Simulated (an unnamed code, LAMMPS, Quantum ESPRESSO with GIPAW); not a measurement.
# NMR parameters of a model of borosilicate glass, Si5B4Li4O18, part 2 of 3

LAMMPS, the unnamed code and Quantum ESPRESSO with GIPAW; PBE.

So far: Melt and quench; Relaxing the model.

## Step 2: Relaxing the model (continued)

Level of this step: DFT, PBE, plane waves, PAW, scalar-relativistic, relaxation; PAW set soft_1 (unnamed code).

Step by step:

```
step  energy less that of the first step (eV)  largest force component (eV/Å)  pressure (GPa)  volume (Å³)
   1                                   0.0000                          2.3524           -2.72       398.49
   2                                  -0.7464                          1.4913           -1.18       394.92
   3                                  -1.1207                          0.5897            0.64       387.73
   4                                  -1.0943                          0.9218           -0.36       385.63
   5                                  -1.2542                          0.2202            0.00       388.49
   6                                  -1.2890                          0.1330           -0.06       390.31
   7                                  -1.3068                          0.1632           -0.22       391.92
   8                                  -1.3179                          0.1827            0.01       392.46
   9                                  -1.3185                          0.3018            0.00       393.20
  10                                  -1.3544                          0.1277           -0.06       393.60
  11                                  -1.3846                          0.2597           -0.07       393.30
  12                                  -1.3876                          0.5634           -0.76       393.86
  13                                  -1.3805                          0.6315            0.81       391.77
  14                                  -1.4117                          0.0767            0.01       393.20
  15                                  -1.4086                          0.1088           -0.08       394.93
  16                                  -1.4135                          0.0454            0.04       393.92
  17                                  -1.4141                          0.0496            0.02       393.79
  18                                  -1.4140                          0.0183            0.00       394.01
 19*                                  -1.4153                          0.0177           -0.01       394.01
```

Relaxation steps marked * repeat the geometry before them on a plane-wave basis chosen anew for their cell, so energy and pressure can jump there. Relaxation steps 4, 13 were tried and not accepted.

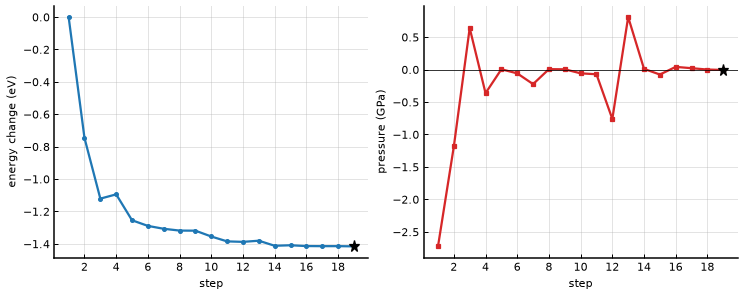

Energy and pressure along the relaxation. Stars mark steps on a basis chosen anew.

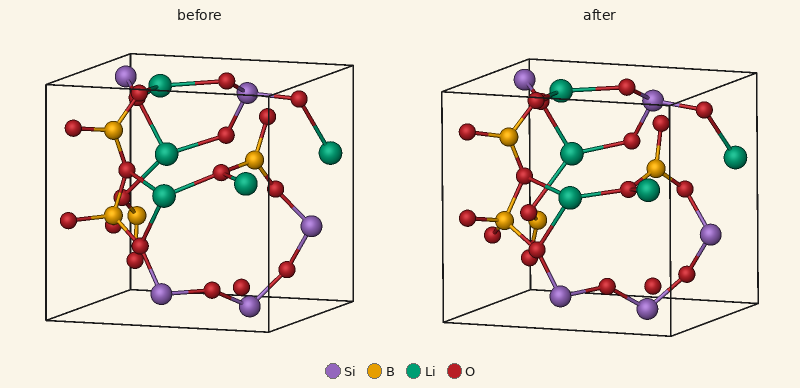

Before and after, at one scale. Bonds to atoms that aren't drawn are left out.

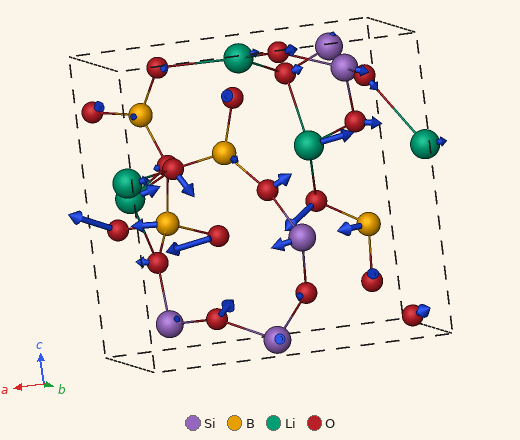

Displacements in the relaxation, exaggerated, measured against the changing cell; the longest in the cell stands for 0.80 Å. Bonds to atoms that aren't drawn are left out. Some periodic images of atoms are drawn too.

```
     cell as run  before  after  change
           a (Å)   7.359  7.336  -0.3 %
           b (Å)   7.359  7.485  +1.7 %
           c (Å)   7.359  7.181  -2.4 %
           α (°)   90.00  91.16  +1.3 %
           β (°)   90.00  91.05  +1.2 %
           γ (°)   90.00  91.49  +1.7 %
volume (Å³/atom)   12.85  12.71  -1.1 %
```

The atoms that moved most (Å, as changes of fractional coordinates times the final cell):

```
atom      dx      dy      dz  length
 O15   0.664   0.313   0.306   0.795
 O17   0.632  -0.408  -0.144   0.766
 O28   0.516   0.449  -0.293   0.744
Li13  -0.524  -0.010   0.079   0.530
  B8   0.391   0.187  -0.019   0.434
 O24  -0.262  -0.296   0.174   0.432
 O22  -0.180   0.159  -0.336   0.413
  B7   0.393  -0.090   0.017   0.403
```

Final coordinates:

```xyz
31
Lattice="7.3347 -0.0965 -0.0672 -0.0965 7.4838 -0.0744 -0.0672 -0.0744 7.1806" Properties=species:S:1:pos:R:3 pbc="T T T"
Si    1.0608    4.4538    6.2558
Si    0.9428    0.1612    6.6798
Si    3.8378    5.3168    0.1635
Si    6.1027    3.3050    0.7508
Si    3.5497    7.2997    2.5424
B     4.5651    5.8803    4.6643
B     6.0320    1.4297    3.0129
B     0.9919    0.6118    2.3246
B     6.0050    1.5631    5.6241
Li    6.4809    3.7687    3.8960
Li    3.3641    2.2873    6.7521
Li    7.0408    6.5623    4.3461
Li    1.4940    1.9355    4.5298
O     0.6338    0.2086    1.0859
O     7.3638    0.7148    3.2254
O     6.3541    2.6271    2.2021
O     5.0065    0.6453    2.3885
O     5.6012    1.9250    4.3712
O     3.2309    6.3899    1.2188
O     5.4314    2.2454    6.7201
O     0.1460    4.0962    0.3305
O     5.6771    5.3927    4.1365
O     2.0926    1.1357    6.2018
O     4.9211    4.4017    0.9616
O     3.5157    6.4382    3.9167
O     0.7890    3.6442    4.9199
O     4.3716    5.9762    6.0555
O     2.3054    0.8149    2.7427
O     6.8603    0.5160    5.8408
O     0.9367    6.0961    6.0308
O     2.6016    4.1695    6.8623
```

## Step 3: Field gradients

Nuclei with spin above ½ feel the field gradient, which sets the width and offset of their lines. It is a ground-state property, so one SCF run gives it.

This step: DFT, PBE, plane waves, PAW, scalar-relativistic, field gradients; PAW set soft_1, on the relaxed atoms.

input.yaml reads:

```yaml
crystal:
  lattice:
    - [7.33467542, -0.09651381, -0.06719718]
    - [-0.09651381, 7.48379481, -0.07438491]
    - [-0.06719718, -0.07438491, 7.18057797]
  atoms:
    - { symbol: Si, position: [0.16065812, 0.60593103, 0.87899831] }
    - { symbol: Si, position: [0.13750059, 0.03257627, 0.93187782] }
[... 23 atom lines left out ...]
    - { symbol: O, position: [0.12042377, 0.49537604, 0.69143314] }
    - { symbol: O, position: [0.61460228, 0.81500597, 0.85750568] }
    - { symbol: O, position: [0.319395, 0.11684162, 0.38615967] }
    - { symbol: O, position: [0.94404532, 0.08930606, 0.82318297] }
    - { symbol: O, position: [0.14634527, 0.82491079, 0.84979091] }
    - { symbol: O, position: [0.37105949, 0.5715153, 0.96506486] }
  symmetry: { detect: false }
kpoints:
  mp_grid: { grid: [2, 2, 2] }
scf:
  occupations: { method: fixed }
hamiltonian:
  xc: pbe
  pseudopotentials: { kind: paw, frozen_core: stored, paw: { folder: soft_1 } }
output:
  forces: true
  stress: true
  efg: { quadrupole_moments_barn: { B: 0.04059, Li: -0.0401, O: -0.02558 } }
  write_density: true
  write_potential: true
  elf: true
  volumetric_format: npy
```

Started as:

```bash
dft run input.yaml --threads 4 --pin off --max-ram 14336MiB --backend cpu --events-out ev --progress --plain --runs-dir out
```

Numbers of over 12 decimals in the logs are rounded to 6 here.

Log:

```text
[... set-up, SCF cycles and energies left out ...]
--- PAW observables at the nuclei: V_zz in 10²¹ V/m², potentials from the cell's mean, atoms counted from 1 ---
  atom   1  Si V_zz =    -3.956859   η = 0.2495   by run symmetry: not_imposed
            electrostatic potential = -1353.230592 V   contact ρ = none
  atom   2  Si V_zz =    -3.971809   η = 0.4824   by run symmetry: not_imposed
            electrostatic potential = -1353.196555 V   contact ρ = none
  atom   3  Si V_zz =    -1.386408   η = 0.6898   by run symmetry: not_imposed
            electrostatic potential = -1352.877417 V   contact ρ = none
  atom   4  Si V_zz =    +2.033907   η = 0.5354   by run symmetry: not_imposed
            electrostatic potential = -1352.615640 V   contact ρ = none
  atom   5  Si V_zz =    +1.913949   η = 0.1856   by run symmetry: not_imposed
            electrostatic potential = -1352.887411 V   contact ρ = none
  atom   6  B  V_zz =    +2.505197   η = 0.5539   by run symmetry: not_imposed   C_q = +2.4588 MHz
            electrostatic potential = -319.210592 V   contact ρ = none
  atom   7  B  V_zz =    +0.371125   η = 0.9773   by run symmetry: not_imposed   C_q = +0.3642 MHz
            electrostatic potential = -317.302137 V   contact ρ = none
  atom   8  B  V_zz =    +2.583766   η = 0.1600   by run symmetry: not_imposed   C_q = +2.5359 MHz
            electrostatic potential = -318.070399 V   contact ρ = none
  atom   9  B  V_zz =    +2.465700   η = 0.2988   by run symmetry: not_imposed   C_q = +2.4200 MHz
            electrostatic potential = -317.888961 V   contact ρ = none
  atom  10  Li V_zz =    +0.237262   η = 0.7134   by run symmetry: not_imposed   C_q = -0.2301 MHz
            electrostatic potential = -167.011815 V   contact ρ = none
  atom  11  Li V_zz =    +0.338465   η = 0.7653   by run symmetry: not_imposed   C_q = -0.3282 MHz
            electrostatic potential = -165.674885 V   contact ρ = none
  atom  12  Li V_zz =    -0.249345   η = 0.8780   by run symmetry: not_imposed   C_q = +0.2418 MHz
            electrostatic potential = -166.173722 V   contact ρ = none
  atom  13  Li V_zz =    +0.276826   η = 0.6843   by run symmetry: not_imposed   C_q = -0.2684 MHz
            electrostatic potential = -166.198639 V   contact ρ = none
  atom  14  O  V_zz =   +10.007137   η = 0.5630   by run symmetry: not_imposed   C_q = -6.1896 MHz
            electrostatic potential = -617.158185 V   contact ρ = none
  atom  15  O  V_zz =    +9.524392   η = 0.6078   by run symmetry: not_imposed   C_q = -5.8910 MHz
            electrostatic potential = -617.271725 V   contact ρ = none
  atom  16  O  V_zz =   +10.939681   η = 0.4022   by run symmetry: not_imposed   C_q = -6.7664 MHz
            electrostatic potential = -617.508392 V   contact ρ = none
  atom  17  O  V_zz =   +11.428144   η = 0.0967   by run symmetry: not_imposed   C_q = -7.0686 MHz
            electrostatic potential = -617.748870 V   contact ρ = none
  atom  18  O  V_zz =    +9.807480   η = 0.2883   by run symmetry: not_imposed   C_q = -6.0661 MHz
            electrostatic potential = -617.376486 V   contact ρ = none
  atom  19  O  V_zz =   +10.013210   η = 0.2280   by run symmetry: not_imposed   C_q = -6.1934 MHz
            electrostatic potential = -617.306575 V   contact ρ = none
  atom  20  O  V_zz =    +9.888654   η = 0.8228   by run symmetry: not_imposed   C_q = -6.1163 MHz
            electrostatic potential = -616.736539 V   contact ρ = none
  atom  21  O  V_zz =   +10.014870   η = 0.1012   by run symmetry: not_imposed   C_q = -6.1944 MHz
            electrostatic potential = -617.375405 V   contact ρ = none
  atom  22  O  V_zz =    -7.831023   η = 0.3356   by run symmetry: not_imposed   C_q = +4.8437 MHz
            electrostatic potential = -619.240291 V   contact ρ = none
  atom  23  O  V_zz =    +5.517238   η = 0.3395   by run symmetry: not_imposed   C_q = -3.4125 MHz
            electrostatic potential = -618.872246 V   contact ρ = none
  atom  24  O  V_zz =    +9.455907   η = 0.0875   by run symmetry: not_imposed   C_q = -5.8487 MHz
            electrostatic potential = -617.356435 V   contact ρ = none
  atom  25  O  V_zz =    +9.521424   η = 0.5339   by run symmetry: not_imposed   C_q = -5.8892 MHz
            electrostatic potential = -617.812091 V   contact ρ = none
  atom  26  O  V_zz =    +5.285298   η = 0.1250   by run symmetry: not_imposed   C_q = -3.2691 MHz
            electrostatic potential = -618.987042 V   contact ρ = none
  atom  27  O  V_zz =   +10.650258   η = 0.5987   by run symmetry: not_imposed   C_q = -6.5874 MHz
            electrostatic potential = -617.740948 V   contact ρ = none
  atom  28  O  V_zz =    +9.321988   η = 0.7203   by run symmetry: not_imposed   C_q = -5.7659 MHz
            electrostatic potential = -616.950723 V   contact ρ = none
  atom  29  O  V_zz =   +10.209694   η = 0.6246   by run symmetry: not_imposed   C_q = -6.3149 MHz
            electrostatic potential = -617.134538 V   contact ρ = none
  atom  30  O  V_zz =   +10.046931   η = 0.3504   by run symmetry: not_imposed   C_q = -6.2142 MHz
            electrostatic potential = -617.224956 V   contact ρ = none
  atom  31  O  V_zz =    +8.213885   η = 0.7160   by run symmetry: not_imposed   C_q = -5.0805 MHz
            electrostatic potential = -617.126853 V   contact ρ = none
--- Band table (eV; the first three rows and the last of 8) ---
[...]
```

It took 9.9 s on 4 threads of Arm Neoverse V1, shared host; peak memory 1.2 GiB.

The largest coupling is 7.1 MHz, on O17 (bridging B-O-Si).

## Step 4: The SCF step for GIPAW

The magnetic response is built on the occupied wave functions of its own program, converged tightly since errors pass straight into the currents.

A patched development version of Quantum ESPRESSO. The PAW files were made with ld1.x from the pslibrary 1.0.0 recipes, with GIPAW reconstruction switched on.

scf.in reads:

```
&control
  calculation = 'scf'
  prefix = 'x'
  outdir = './tmp/'
  pseudo_dir = './'
/
&system
  ibrav = 0
  nat = 31
  ntyp = 4
  ecutwfc = 50
  ecutrho = 330
  nbnd = 76
  nosym = .true.
/
&electrons
  conv_thr = 1.0d-09
  mixing_beta = 0.7
  electron_maxstep = 100
/
ATOMIC_SPECIES
  Si 28.085 Si.pbe-n-kjpaw_psl.1.0.0-gipaw.UPF
  B 10.810 B.pbe-n-kjpaw_psl.1.0.0-gipaw.UPF
  Li 6.940 Li.pbe-sl-kjpaw_psl.1.0.0-gipaw.UPF
  O 15.999 O.pbe-n-kjpaw_psl.1.0.0-gipaw.UPF
CELL_PARAMETERS angstrom
  7.33467542 -0.09651381 -0.06719718
  -0.09651381 7.48379481 -0.07438491
  -0.06719718 -0.07438491 7.18057797
ATOMIC_POSITIONS crystal
  Si 0.16065812 0.60593103 0.87899831
  Si 0.13750059 0.03257627 0.93187782
  Si 0.53299970 0.71766103 0.03519834
  Si 0.83907523 0.45361042 0.11711381
  Si 0.50030599 0.98552616 0.36895934
  B 0.63901620 0.80057250 0.66384228
  B 0.82904685 0.20599469 0.42947675
  B 0.13936029 0.08679283 0.32593229
  B 0.82897932 0.22743684 0.79334923
  Li 0.89554517 0.52065741 0.55635349
  Li 0.47157369 0.32113919 0.94807341
  Li 0.97743728 0.89567522 0.62367711
  Li 0.21304071 0.26769012 0.63560561
  O 0.08821540 0.03052169 0.15236552
  O 1.00967817 0.11310625 0.45980637
  O 0.87403247 0.36547831 0.31864450
  O 0.68698675 0.09847164 0.34008142
  O 0.77292089 0.27333536 0.61881875
  O 0.45350389 0.86150382 0.18290520
  O 0.75337968 0.31915923 0.94622560
  O 0.02760074 0.54822132 0.05196547
  O 0.78911369 0.73663647 0.59107689
  O 0.29542186 0.16419682 0.86816117
  O 0.68015496 0.59838647 0.14648436
  O 0.49592023 0.87223411 0.55913773
  O 0.12042377 0.49537604 0.69143314
  O 0.61460228 0.81500597 0.85750568
  O 0.31939500 0.11684162 0.38615967
  O 0.94404532 0.08930606 0.82318297
  O 0.14634527 0.82491079 0.84979091
  O 0.37105949 0.57151530 0.96506486
K_POINTS automatic
  2 2 2 1 1 1
```

Started as:

```bash
mpirun -np 4 pw.x -nk 2 -in scf.in > scf.out
```

Log:

```text
bravais-lattice index     =            0
     lattice parameter (alat)  =      13.8623  a.u.
     unit-cell volume          =    2658.9002 (a.u.)^3
     number of atoms/cell      =           31
     number of atomic types    =            4
     number of electrons       =       152.00
     number of Kohn-Sham states=           76
     kinetic-energy cutoff     =      50.0000  Ry
     charge density cutoff     =     330.0000  Ry
     scf convergence threshold =      1.0E-09
     mixing beta               =       0.7000
     number of iterations used =            8  plain     mixing
     Exchange-correlation= SLA-PW-PBX-PBC
                           (   1   4   3   4   0   0   0)
[...]
Si                4.00    28.08500     Si( 1.00)
     B                 3.00    10.81000     B ( 1.00)
     Li                3.00     6.94000     Li( 1.00)
     O                 6.00    15.99900     O ( 1.00)

     No symmetry found
[...]
number of k points=     4
[...]
Dense  grid:   269071 G-vectors     FFT dimensions: (  81,  81,  80)

     Smooth grid:   126999 G-vectors     FFT dimensions: (  64,  64,  64)

     Check: negative core charge=   -0.000004

     Initial potential from superposition of free atoms

     starting charge     151.9776, renormalised to     152.0000
     Starting wfcs are  128 randomized atomic wfcs

     Self-consistent Calculation

     iteration #  1     ecut=    50.00 Ry     beta= 0.70
     Davidson diagonalization with overlap
     ethr =  1.00E-02,  avg # of iterations =  2.0

     total energy              =   -1087.45136412 Ry
     estimated scf accuracy    <       8.28301532 Ry

     iteration #  2     ecut=    50.00 Ry     beta= 0.70
     Davidson diagonalization with overlap
     ethr =  5.45E-03,  avg # of iterations =  7.2

     negative rho (up, down):  2.701E-04 0.000E+00

     total energy              =   -1091.74974746 Ry
     estimated scf accuracy    <       3.32625102 Ry

     iteration #  3     ecut=    50.00 Ry     beta= 0.70
     Davidson diagonalization with overlap
     ethr =  2.19E-03,  avg # of iterations =  4.2

     negative rho (up, down):  2.917E-04 0.000E+00

     total energy              =   -1092.40520974 Ry
     estimated scf accuracy    <       0.70525171 Ry

     iteration #  4     ecut=    50.00 Ry     beta= 0.70
     Davidson diagonalization with overlap
     ethr =  4.64E-04,  avg # of iterations =  5.8

     negative rho (up, down):  1.896E-05 0.000E+00

     total energy              =   -1092.57333140 Ry
     estimated scf accuracy    <       0.25060220 Ry

     iteration #  5     ecut=    50.00 Ry     beta= 0.70
     Davidson diagonalization with overlap
     ethr =  1.65E-04,  avg # of iterations =  5.2

     negative rho (up, down):  3.044E-05 0.000E+00

     total energy              =   -1092.66919710 Ry
     estimated scf accuracy    <       0.03832549 Ry

     iteration #  6     ecut=    50.00 Ry     beta= 0.70
     Davidson diagonalization with overlap
     ethr =  2.52E-05,  avg # of iterations =  9.5

     negative rho (up, down):  1.392E-04 0.000E+00

     total energy              =   -1092.71810332 Ry
     estimated scf accuracy    <       0.07230999 Ry

[...]
negative rho (up, down):  2.452E-04 0.000E+00

[...]
total energy              =   -1092.72593129 Ry
[...]
iteration # 22     ecut=    50.00 Ry     beta= 0.70
     Davidson diagonalization with overlap
     ethr =  2.60E-12,  avg # of iterations =  4.5

     negative rho (up, down):  1.387E-04 0.000E+00

     total energy              =   -1092.72593129 Ry
     estimated scf accuracy    <          8.1E-09 Ry

     iteration # 23     ecut=    50.00 Ry     beta= 0.70
     Davidson diagonalization with overlap
     ethr =  2.60E-12,  avg # of iterations =  1.0

     negative rho (up, down):  1.387E-04 0.000E+00

     total energy              =   -1092.72593129 Ry
     estimated scf accuracy    <          4.4E-09 Ry

     iteration # 24     ecut=    50.00 Ry     beta= 0.70
     Davidson diagonalization with overlap
     ethr =  2.60E-12,  avg # of iterations =  2.0

     negative rho (up, down):  1.387E-04 0.000E+00

     End of self-consistent calculation
     [one-electron energies left out]

!    total energy              =   -1092.72593129 Ry
     total all-electron energy =     -5871.656640 Ry
     estimated scf accuracy    <          6.0E-10 Ry

     The total energy is the sum of the following terms:
     one-electron contribution =    -483.02767699 Ry
     hartree contribution      =     312.11980567 Ry
     xc contribution           =    -194.33065776 Ry
     ewald contribution        =    -356.81653825 Ry
     one-center paw contrib.   =    -370.67086397 Ry

     convergence has been achieved in  24 iterations
[...]
JOB DONE.
```

(Part 2 of 3 ends here.)

[Banner, clock, file and message-heading lines were taken out of the pw.x and gipaw.x logs.]

[Logs are printed without paths, hosts, clocks, repeated set-up lines and the standing remarks that a program may print on its own settings, such as how far it seeks lower states.]

[Hosts, paths, dates, database ids (printed as entryN), source tags and the programs' standing remarks are cut or masked in the printed files.]

[Where a shifted k mesh is named, it is that of the shielding runs; field gradients and relaxations by the unnamed code can have run on the unshifted mesh.]

[This study's Quantum ESPRESSO runs used a patched development version (8.0dev).]
